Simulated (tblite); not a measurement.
# Run report: C2H6F8S3Si4, geometry relaxation (part 1 of 3)

The run: geometry relaxation of C2H6F8S3Si4, SMILES C[Si](F)(F)S[Si](F)(F)S[Si](F)(F)S[Si](C)(F)F. Method and program: GFN2-xTB geometry optimisation, gas phase (tblite 0.8.0).

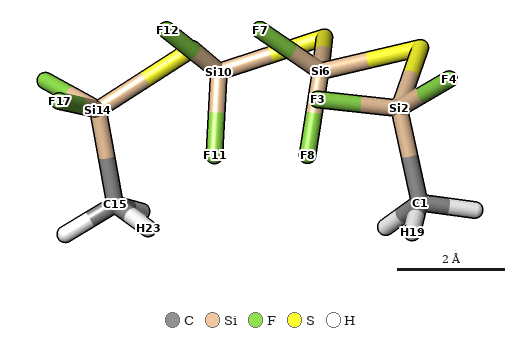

*The structure as given in the input (stick view, seen at a tilt; atoms are numbered from 1 in the order of the input).*

### The input
```
{"job": {"kind": "relax", "xc": "GFN2-xTB", "basis": "xTB"}, "charge": 0, "multiplicity": 1}
C     -4.276000     1.298600    -1.578200
Si    -4.428300    -0.261000    -0.624300
F     -4.090300     0.009100     0.923000
F     -5.944100    -0.763600    -0.734300
S     -3.180900    -1.782500    -1.412800
Si    -1.493300    -1.110300    -0.334700
F     -1.675400    -1.447800     1.210300
F     -1.310100     0.463100    -0.562600
S      0.187300    -2.136300    -1.114800
Si     1.444500    -1.129700     0.251300
F      1.391300     0.441300    -0.031300
F      1.022000    -1.467800     1.748600
S      3.410700    -1.825200    -0.103700
Si     4.282300    -0.321800     1.104400
C      4.531400     1.245900     0.167600
F      5.716900    -0.844800     1.589800
F      3.391900    -0.034400     2.405400
H     -3.280700     1.732500    -1.512800
H     -4.986200     2.053000    -1.202800
H     -4.500400     1.141100    -2.633700
H      5.050200     1.988100     0.782400
H      5.141400     1.075200    -0.727100
H      3.592800     1.693400    -0.148400
```

The first line tells a small driver script what to run in tblite; the rest is the geometry in Å.

Launched with:
```bash
OMP_NUM_THREADS=1 python <driver script> task.json out
```

### Output
```
step      E/eV     max force
  0   -1699.69986    1.350
  1   -1699.76977    0.484
  2   -1699.81810    0.478
  3   -1699.89660    0.665
  4   -1699.96199    0.688
  5   -1700.00824    0.477
  6   -1700.03033    0.238
  7   -1700.04025    0.139
  8   -1700.04392    0.121
  9   -1700.04765    0.124
 10   -1700.05165    0.143
 11   -1700.05640    0.188
 12   -1700.06035    0.170
 13   -1700.06307    0.119
 14   -1700.06526    0.105
 15   -1700.06760    0.107
 16   -1700.07003    0.110
 17   -1700.07222    0.106
 18   -1700.07400    0.093
 19   -1700.07485    0.084
 20   -1700.07726    0.067
 21   -1700.07795    0.073
 22   -1700.07901    0.066
 23   -1700.07981    0.070
 24   -1700.08076    0.091
 25   -1700.08168    0.097
 26   -1700.08275    0.119
 27   -1700.08379    0.099
 28   -1700.08472    0.067
 29   -1700.08558    0.069
 30   -1700.08670    0.080
 31   -1700.08850    0.137
 32   -1700.09099    0.158
 33   -1700.09326    0.116
 34   -1700.09463    0.084
 35   -1700.09550    0.067
 36   -1700.09651    0.069
 37   -1700.09810    0.122
 38   -1700.10006    0.157
 39   -1700.10157    0.117
 40   -1700.10231    0.045
 41   -1700.10274    0.042
 42   -1700.10331    0.066
 43   -1700.10412    0.099
 44   -1700.10496    0.084
 45   -1700.10562    0.062
 46   -1700.10623    0.066
 47   -1700.10706    0.101
 48   -1700.10830    0.151
 49   -1700.10971    0.145
 50   -1700.11081    0.080
 51   -1700.11158    0.061
 52   -1700.11243    0.086
 53   -1700.11378    0.132
 54   -1700.11558    0.143
 55   -1700.11718    0.095
 56   -1700.11823    0.070
 57   -1700.11904    0.071
 58   -1700.11975    0.081
 59   -1700.12028    0.075
 60   -1700.12061    0.044
 61   -1700.12084    0.031
 62   -1700.12107    0.053
 63   -1700.12128    0.048
 64   -1700.12146    0.037
 65   -1700.12161    0.024
 66   -1700.12182    0.034
 67   -1700.12203    0.045
 68   -1700.12232    0.054
 69   -1700.12254    0.039
 70   -1700.12269    0.026
 71   -1700.12281    0.025
 72   -1700.12293    0.028
 73   -1700.12305    0.027
 74   -1700.12318    0.028
 75   -1700.12332    0.024
 76   -1700.12344    0.026
 77   -1700.12353    0.023
 78   -1700.12361    0.021
 79   -1700.12369    0.021
 80   -1700.12379    0.027
 81   -1700.12389    0.025
 82   -1700.12395    0.018
```

### Trajectory as extended XYZ (Å, eV, eV/Å), 24 frames, from step=0 to step=82
```
23
Properties=species:S:1:pos:R:3:forces:R:3 step=0 energy=-1699.69986
C    -4.2760    1.2986   -1.5782   -0.1790   1.2680  -0.4290
Si   -4.4283   -0.2610   -0.6243   -0.4790  -0.3320   0.4090
F    -4.0903    0.0091    0.9230   -0.2970  -0.1970  -0.2210
F    -5.9441   -0.7636   -0.7343    0.2370  -0.0850   0.3010
S    -3.1809   -1.7825   -1.4128    0.1800  -0.2440   0.0970
Si   -1.4933   -1.1103   -0.3347   -0.1810  -0.5770  -0.5870
F    -1.6754   -1.4478    1.2103    0.0770   0.4060  -0.0590
F    -1.3101    0.4631   -0.5626   -0.0080  -0.1090   0.4150
S     0.1873   -2.1363   -1.1148   -0.0960   0.1420   0.1290
Si    1.4445   -1.1297    0.2513    0.4920  -0.6430  -0.4250
F     1.3913    0.4413   -0.0313   -0.1670  -0.0140   0.3820
F     1.0220   -1.4678    1.7486   -0.0430   0.4150  -0.0840
S     3.4107   -1.8252   -0.1037   -0.2440  -0.2560   0.0150
Si    4.2823   -0.3218    1.1044    0.4380  -0.1380   0.4080
C     4.5314    1.2459    0.1676    0.3260   0.8990  -0.4520
F     5.7169   -0.8448    1.5898   -0.3720  -0.0660   0.1570
F     3.3919   -0.0344    2.4054    0.2680  -0.1920   0.0050
H    -3.2807    1.7325   -1.5128   -0.0620   0.0060  -0.0380
H    -4.9862    2.0530   -1.2028    0.2770  -0.2590  -0.1770
H    -4.5004    1.1411   -2.6337    0.0350   0.0350   0.1150
H     5.0502    1.9881    0.7824   -0.0700  -0.1370  -0.1490
H     5.1414    1.0752   -0.7271   -0.1770   0.0830   0.2310
H     3.5928    1.6934   -0.1484    0.0460  -0.0020  -0.0440
23
Properties=species:S:1:pos:R:3:forces:R:3 step=1 energy=-1699.76977
C    -4.2785    1.3167   -1.5843   -0.0110   0.2040  -0.0810
Si   -4.4352   -0.2657   -0.6185   -0.0960   0.2120  -0.1030
F    -4.0945    0.0063    0.9199   -0.2640  -0.1730  -0.0200
F    -5.9407   -0.7648   -0.7300   -0.0580  -0.1890   0.2810
S    -3.1784   -1.7860   -1.4114   -0.0050  -0.2330   0.0360
Si   -1.4959   -1.1185   -0.3431   -0.1200  -0.3040  -0.3150
F    -1.6743   -1.4420    1.2095    0.0800   0.4030  -0.1720
F    -1.3102    0.4615   -0.5567   -0.0360  -0.2460   0.4020
S     0.1859   -2.1343   -1.1130   -0.0480   0.0100  -0.0010
Si    1.4516   -1.1389    0.2453    0.2960  -0.3070  -0.2310
F     1.3889    0.4412   -0.0259   -0.1350  -0.2160   0.3920
F     1.0214   -1.4619    1.7474   -0.0060   0.4080  -0.1800
S     3.4072   -1.8288   -0.1035   -0.0180  -0.2380   0.0380
Si    4.2886   -0.3237    1.1102    0.1530   0.2450  -0.0380
C     4.5361    1.2587    0.1611    0.0370   0.2130  -0.0800
F     5.7116   -0.8458    1.5920   -0.0670  -0.1800   0.2590
F     3.3957   -0.0371    2.4055    0.2310  -0.1790   0.0750
H    -3.2815    1.7325   -1.5133    0.0580   0.1110  -0.0430
H    -4.9822    2.0493   -1.2053   -0.0250   0.1280  -0.0470
H    -4.4999    1.1416   -2.6321   -0.0030   0.0730  -0.0510
H     5.0492    1.9861    0.7803    0.0690   0.1010  -0.0230
H     5.1388    1.0764   -0.7238   -0.0080   0.0870  -0.0190
H     3.5935    1.6934   -0.1491   -0.0240   0.0710  -0.0800
23
Properties=species:S:1:pos:R:3:forces:R:3 step=2 energy=-1699.81810
C    -4.2798    1.3285   -1.5886    0.0970  -0.2490   0.0410
Si   -4.4400   -0.2630   -0.6183    0.0740   0.2960  -0.2980
F    -4.1020    0.0014    0.9182   -0.2420  -0.1490   0.0610
F    -5.9406   -0.7694   -0.7222   -0.1370  -0.2040   0.2570
S    -3.1774   -1.7925   -1.4101   -0.2190  -0.1860  -0.0250
Si   -1.4996   -1.1285   -0.3534   -0.0490  -0.1000  -0.0770
F    -1.6721   -1.4308    1.2054    0.0710   0.3690  -0.2030
F    -1.3110    0.4555   -0.5455   -0.0550  -0.2780   0.3590
S     0.1843   -2.1332   -1.1122    0.0170  -0.1200  -0.1300
Si    1.4609   -1.1493    0.2378    0.0720  -0.0730  -0.0660
F     1.3850    0.4364   -0.0151   -0.0970  -0.2930   0.3650
F     1.0210   -1.4506    1.7430    0.0160   0.3750  -0.2110
S     3.4054   -1.8355   -0.1026    0.2380  -0.1900   0.0660
Si    4.2945   -0.3192    1.1117   -0.0070   0.2690  -0.2310
C     4.5388    1.2686    0.1568   -0.1010  -0.0960   0.0890
F     5.7080   -0.8501    1.5986    0.0440  -0.2050   0.2790
F     3.4023   -0.0421    2.4072    0.2120  -0.1600   0.0980
H    -3.2806    1.7350   -1.5145    0.0820   0.1480  -0.0460
H    -4.9811    2.0506   -1.2074   -0.1660   0.3140   0.0140
H    -4.4997    1.1434   -2.6325   -0.0180   0.1000  -0.1270
H     5.0503    1.9875    0.7790    0.1290   0.2260   0.0310
H     5.1376    1.0788   -0.7229    0.0870   0.0940  -0.1580
H     3.5932    1.6949   -0.1511   -0.0490   0.1100  -0.0890
23
Properties=species:S:1:pos:R:3:forces:R:3 step=3 energy=-1699.89660
C    -4.2798    1.3465   -1.5964    0.1180  -0.6250   0.1940
Si   -4.4479   -0.2541   -0.6236    0.2100   0.2250  -0.4140
F    -4.1211   -0.0109    0.9160   -0.2100  -0.1090   0.0950
F    -5.9425   -0.7819   -0.7021   -0.1310  -0.1610   0.2040
S    -3.1819   -1.8081   -1.4085   -0.5310  -0.0870  -0.1170
Si   -1.5070   -1.1486   -0.3730    0.0610   0.1620   0.2310
F    -1.6667   -1.4024    1.1937    0.0370   0.2570  -0.1330
F    -1.3138    0.4388   -0.5173   -0.0750  -0.2130   0.2330
S     0.1822   -2.1346   -1.1144    0.1330  -0.3190  -0.3270
Si    1.4783   -1.1697    0.2231   -0.2630   0.2090   0.1330
F     1.3758    0.4215    0.0125   -0.0210  -0.2840   0.2620
F     1.0207   -1.4218    1.7305    0.0260   0.2650  -0.1510
S     3.4089   -1.8516   -0.0993    0.6090  -0.0880   0.1030
Si    4.3052   -0.3071    1.1101   -0.1410   0.1110  -0.3540
C     4.5418    1.2856    0.1502   -0.1790  -0.3920   0.2390
F     5.7016   -0.8621    1.6165    0.0770  -0.1670   0.2360
F     3.4192   -0.0548    2.4122    0.1870  -0.1180   0.0990
H    -3.2776    1.7425   -1.5176    0.0820   0.1750  -0.0500
H    -4.9825    2.0596   -1.2110   -0.2150   0.4150   0.0250
H    -4.4998    1.1490   -2.6359   -0.0250   0.1460  -0.2000
H     5.0549    1.9950    0.7769    0.1440   0.3240   0.0420
H     5.1373    1.0853   -0.7247    0.1640   0.1180  -0.2720
H     3.5918    1.7001   -0.1566   -0.0560   0.1550  -0.0790
23
Properties=species:S:1:pos:R:3:forces:R:3 step=4 energy=-1699.96199
C    -4.2793    1.3589   -1.6021    0.0620  -0.6110   0.2150
Si   -4.4541   -0.2445   -0.6332    0.1890   0.0390  -0.3100
F    -4.1440   -0.0250    0.9142   -0.1780  -0.0740   0.0360
F    -5.9447   -0.7964   -0.6786   -0.0430  -0.0790   0.1380
S    -3.1951   -1.8250   -1.4087   -0.6090   0.0260  -0.1270
Si   -1.5134   -1.1668   -0.3896    0.0840   0.2190   0.3090
F    -1.6607   -1.3701    1.1809   -0.0040   0.1070   0.0280
F    -1.3178    0.4197   -0.4856   -0.0740  -0.0470   0.0750
S     0.1825   -2.1413   -1.1221    0.1850  -0.4000  -0.4100
Si    1.4915   -1.1877    0.2100   -0.3390   0.2530   0.1820
F     1.3664    0.4032    0.0440    0.0440  -0.1350   0.1150
F     1.0205   -1.3889    1.7164    0.0050   0.1180  -0.0020
S     3.4225   -1.8690   -0.0942    0.6750   0.0390   0.1290
Si    4.3150   -0.2959    1.1049   -0.1590  -0.1110  -0.2800
C     4.5435    1.2990    0.1460   -0.1320  -0.4270   0.2320
F     5.6946   -0.8761    1.6375    0.0280  -0.0830   0.1480
F     3.4394   -0.0694    2.4185    0.1670  -0.0760   0.0580
H    -3.2739    1.7526   -1.5216    0.0060   0.1430  -0.0480
H    -4.9856    2.0734   -1.2151   -0.1180   0.3310  -0.0250
H    -4.5001    1.1570   -2.6420   -0.0110   0.1820  -0.1670
H     5.0612    2.0068    0.7748    0.0790   0.2880  -0.0200
H     5.1390    1.0940   -0.7298    0.1440   0.1490  -0.2400
H     3.5899    1.7078   -0.1632   -0.0010   0.1490  -0.0360
23
Properties=species:S:1:pos:R:3:forces:R:3 step=5 energy=-1700.00824
C    -4.2791    1.3630   -1.6043   -0.0150  -0.3100   0.1130
Si   -4.4577   -0.2386   -0.6435    0.0710  -0.1420  -0.0930
F    -4.1652   -0.0376    0.9122   -0.1390  -0.0460  -0.0450
F    -5.9458   -0.8085   -0.6577    0.0350  -0.0040   0.0710
S    -3.2147   -1.8377   -1.4107   -0.4220   0.1180  -0.0540
Si   -1.5176   -1.1791   -0.3993    0.0360   0.0910   0.1780
F    -1.6562   -1.3432    1.1726   -0.0350  -0.0310   0.1750
F    -1.3221    0.4051   -0.4597   -0.0560   0.1130  -0.0650
S     0.1856   -2.1528   -1.1346    0.1390  -0.3170  -0.3280
Si    1.4978   -1.1996    0.2015   -0.1720   0.0930   0.1070
F     1.3597    0.3880    0.0704    0.0810   0.0600  -0.0280
F     1.0201   -1.3613    1.7064   -0.0250  -0.0220   0.1440
S     3.4430   -1.8817   -0.0881    0.4240   0.1440   0.1290
Si    4.3214   -0.2908    1.0983   -0.0920  -0.2520  -0.1060
C     4.5441    1.3052    0.1449   -0.0190  -0.2560   0.1110
F     5.6881   -0.8879    1.6561   -0.0230  -0.0050   0.0610
F     3.4585   -0.0823    2.4240    0.1370  -0.0420   0.0140
H    -3.2716    1.7624   -1.5256   -0.0960   0.0670  -0.0360
H    -4.9881    2.0877   -1.2198    0.0370   0.1390  -0.0880
H    -4.5003    1.1666   -2.6488    0.0120   0.1880  -0.0640
H     5.0664    2.0198    0.7718   -0.0240   0.1530  -0.1050
H     5.1417    1.1036   -0.7365    0.0610   0.1650  -0.1110
H     3.5890    1.7160   -0.1687    0.0830   0.0940   0.0220
23
Properties=species:S:1:pos:R:3:forces:R:3 step=6 energy=-1700.03033
C    -4.2796    1.3595   -1.6031   -0.0560  -0.0150  -0.0050
Si   -4.4579   -0.2396   -0.6484   -0.0320  -0.1620   0.0400
F    -4.1754   -0.0429    0.9104   -0.1100  -0.0330  -0.0590
F    -5.9453   -0.8128   -0.6490    0.0280   0.0100   0.0400
S    -3.2292   -1.8398   -1.4122   -0.1680   0.1120   0.0100
Si   -1.5186   -1.1822   -0.3997   -0.0020  -0.0290   0.0400
F    -1.6553   -1.3344    1.1732   -0.0340  -0.0710   0.1710
F    -1.3246    0.4024   -0.4519   -0.0450   0.1150  -0.1050
S     0.1892   -2.1627   -1.1450    0.0590  -0.1600  -0.1660
Si    1.4972   -1.2026    0.2003   -0.0170  -0.0450   0.0270
F     1.3589    0.3842    0.0791    0.0820   0.1080  -0.0740
F     1.0195   -1.3521    1.7059   -0.0280  -0.0660   0.1530
S     3.4576   -1.8834   -0.0834    0.1350   0.1280   0.0830
Si    4.3222   -0.2940    1.0944    0.0030  -0.1960   0.0210
C     4.5444    1.3031    0.1462    0.0580  -0.0610  -0.0050
F     5.6852   -0.8921    1.6637   -0.0240   0.0140   0.0290
F     3.4679   -0.0876    2.4262    0.1060  -0.0300   0.0070
H    -3.2728    1.7670   -1.5277   -0.1330   0.0070  -0.0190
H    -4.9878    2.0950   -1.2232    0.1160  -0.0020  -0.1050
H    -4.5001    1.1735   -2.6522    0.0230   0.1590   0.0070
H     5.0676    2.0269    0.7685   -0.0790   0.0340  -0.1350
H     5.1436    1.1101   -0.7407   -0.0030   0.1480  -0.0090
H     3.5905    1.7206   -0.1702    0.1210   0.0360   0.0540
```

Timing: the GFN2-xTB geometry optimisation behind this (23 atoms in its input) needed 4 s (wall time) on one thread of Arm Neoverse N1, with a peak memory of 0.18 GiB. The host was shared with other jobs, which can slow a run.
